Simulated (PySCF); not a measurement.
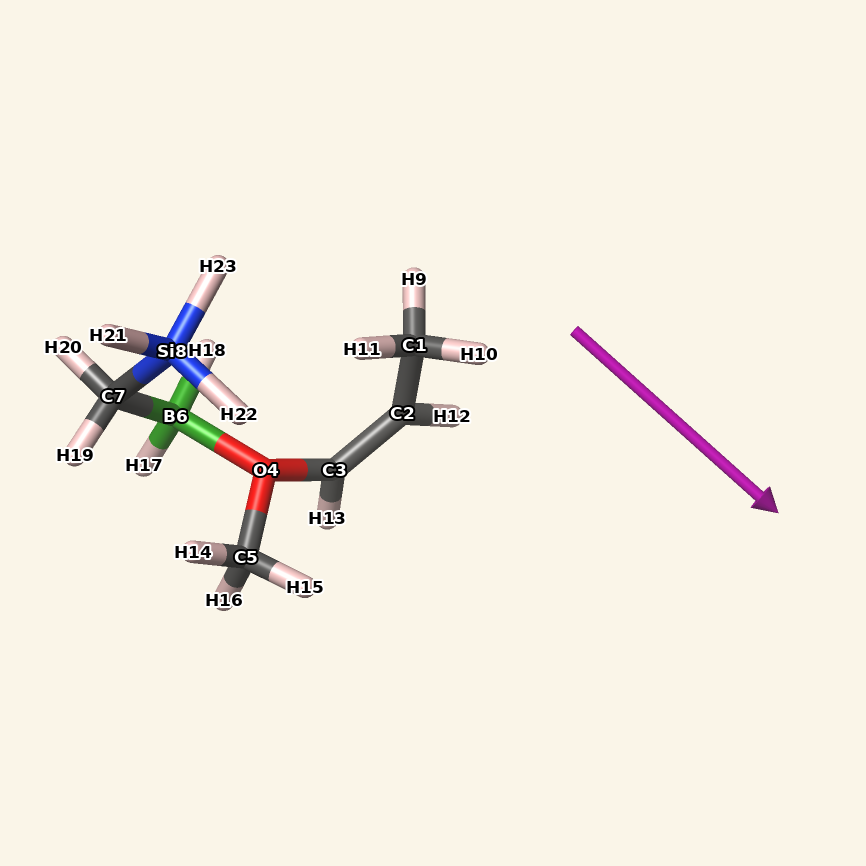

The arrow beside the molecule shows the direction of the dipole moment, from the negative to the positive end (its length means nothing). Computed geometry: GFN2-xTB optimisation. No frequency run is at hand to confirm it as a minimum. Properties computed with PBE0/pcSseg-1, gas phase (PySCF 2.14.0).

Estimate the dipole moment.

4.10 D; it points from the side of H20, H21 to the side of H12, H15 (the outermost atoms at the two ends).

The geometry is semi-empirical. Around B, Si such bond lengths and angles can be off by a tenth of an ångström or more and by several degrees, and values that hang on the shape move with them.

Cost: the PBE0/pcSseg-1 NMR shielding run behind this (23 atoms in its input) took 85 s (wall time) on one thread of Arm Neoverse N1, with a peak memory of 1.1 GiB. The host was shared, so the time is rough.
